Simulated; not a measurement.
# BeSe: vibrational heat capacity

BeSe, hexagonal, space group P6₃mc (No. 186), a = 3.616 Å and c = 5.962 Å. The phonons behind the curve were computed with PBEsol by linear response on a 3 × 3 × 2 mesh of wavevectors, at the computed lattice constants.

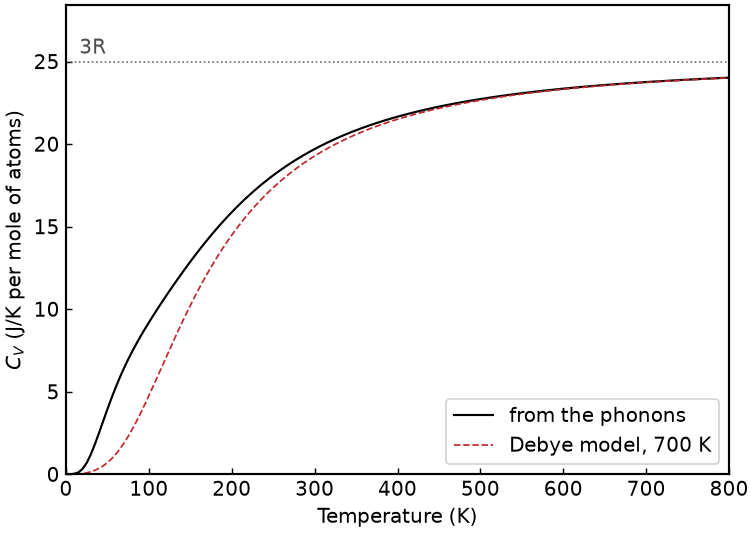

At 300 K the heat capacity is 19.7 J/K per mole of atoms, 79 % of the classical 3R = 24.9. Half of 3R is reached at 144 K and 90 % at 468 K. The highest phonon frequency is 588 cm⁻¹, which corresponds to 845 K: far below that temperature the stiffest modes are hardly excited. The dashed line is a Debye model with 700 K, taken from the second moment of the spectrum. It departs most near 80 K, where it is 4.7 J/K lower than the sum over the computed modes. The calculation is harmonic and at constant volume, so a measured heat capacity at constant pressure lies somewhat higher at high temperature.

The structure was drawn up for calculations; no measured crystal of this kind stands behind it.

The run (DFPT phonons, PBEsol, BeSe, 4 atoms, k-mesh 6×6×4, cutoff 420 eV, q-mesh 3×3×2) took 91 s on 4 threads of Arm Neoverse V2, shared host.
